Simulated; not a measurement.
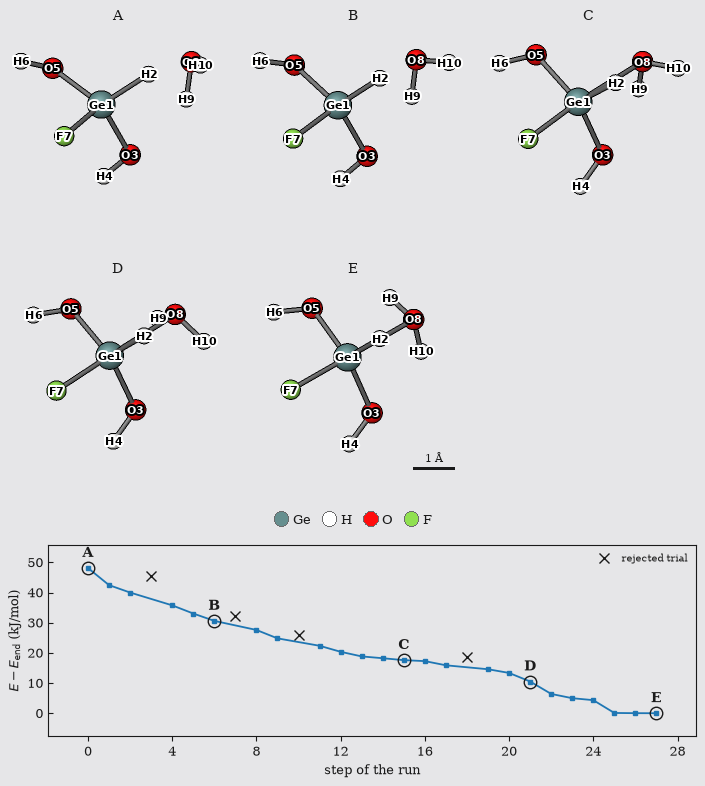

Frames of a relaxation of GeH$_{5}$O$_{3}$F, marked on the history of the run. The picture is a ball-and-stick view, seen at a tilt.

The run was meant to prepare an end point of a later path (reaction) calculation, from a guessed geometry; whether the relaxed structure still is that end point isn't judged here.

These are results of RKS r2SCANh-D4/def2-SVP, not measurements. (no spin polarisation; force threshold 0.03 eV/Å; at most 50 steps)

### Describe the path.

After 23 accepted moves (27 points after the start) the energy has fallen by 48.1 kJ/mol. Largest force component: 0.82 eV/Å at the start, 0.02 eV/Å at the end. The line search rejected the trial steps at points 3, 7, 10, 18 of the run, counted from 0. The atom that moves furthest after the best rigid fit is H9 (1.56 Å). By element the largest moves are H 1.56 Å, O 0.69 Å, F 0.54 Å, Ge 0.28 Å. Among the contacts that change: Ge1–O8 2.965 → 2.272 Å, Ge1–F7 1.736 → 1.765 Å, Ge1–O5 1.752 → 1.778 Å, Ge1–H2 1.537 → 1.515 Å. New bonds form, among them: Ge1–O8 (2.96 → 2.27 Å). Bond angles that change, for instance: H2–Ge1–O3 106.5° → 118.5°, O3–Ge1–F7 108.1° → 97.9°, O5–Ge1–F7 103.6° → 97.9°. Among other motions, groups turn about Ge1–O3 by about 65°, Ge1–O5 by about 20°. Cost: 67 s on 4 threads of Arm Neoverse V2, on a shared host, peak memory 0.3 GiB. From step 0 to 6: H10 moves most (0.48 Å), energy −17.5 kJ/mol. From step 6 to 15: H4 moves most (0.49 Å), energy −13.0 kJ/mol. From step 15 to 21: H9 moves most (0.65 Å), energy −7.08 kJ/mol. From step 21 to 27: H10 moves most (0.63 Å), energy −10.5 kJ/mol.

```csv
step,"E − E(0), kJ/mol","largest force component, eV/Å",note
0,0.00,0.8216,
1,-5.68,1.2264,
2,-8.13,0.5993,
3,-2.74,2.2271,rejected
4,-12.38,0.7980,
5,-15.09,0.5114,
6,-17.53,0.3247,
7,-15.96,1.5436,rejected
8,-20.53,0.4137,
9,-23.32,0.6430,
10,-22.28,1.3816,rejected
11,-25.78,0.4736,
12,-27.77,0.3109,
13,-29.30,0.3074,
14,-29.90,0.3876,
15,-30.54,0.0734,
16,-30.86,0.2083,
17,-32.25,0.2096,
18,-29.66,1.6293,rejected
19,-33.56,0.1656,
20,-34.78,0.4517,
21,-37.62,0.2662,
22,-41.74,0.3876,
23,-43.15,0.6734,
24,-43.80,1.2103,
25,-48.05,0.0556,
26,-48.11,0.0562,
27,-48.13,0.0199,
```
